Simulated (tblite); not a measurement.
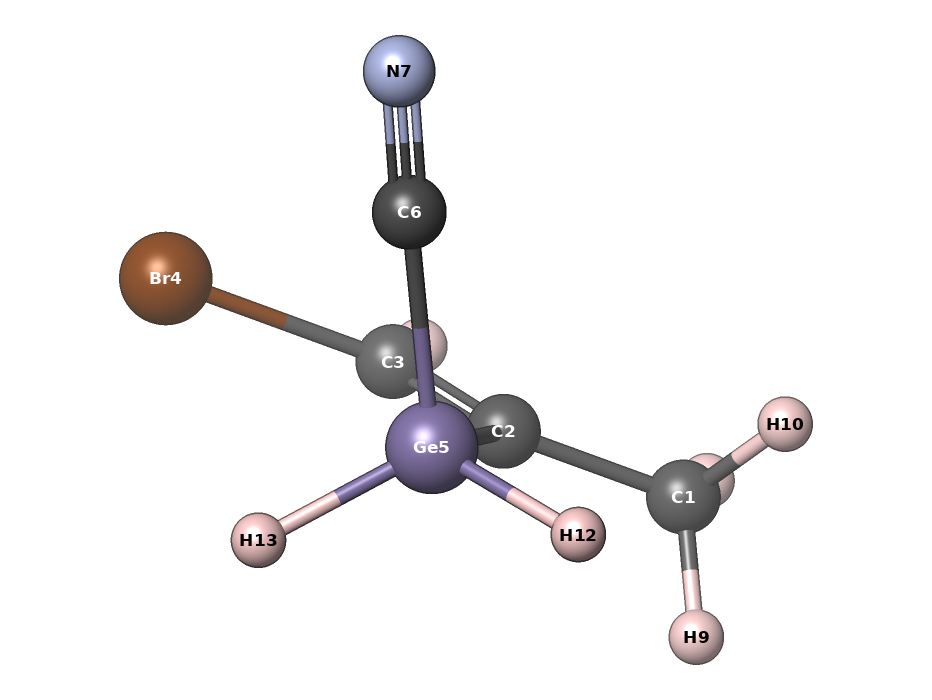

C2 lies behind Ge5. The molecule seen a little off the Ge5–C2 bond, Ge5 in front. Atoms fade into the background with distance from the viewer. The computed structure is the end point of a GFN2-xTB optimisation. A GFN2-xTB frequency run at this geometry shows a minimum.

> What is the torsion angle C6–Ge5–C2–C1? The sign is positive where the front bond must turn clockwise to cover the back bond.

113°, anticlinal.

Cost: the GFN2-xTB harmonic vibrations run behind this (13 atoms in its input) took 0.34 s of wall time on one thread of Arm Neoverse V2, with a peak memory of 0.18 GiB. The host was shared, so the time is rough.
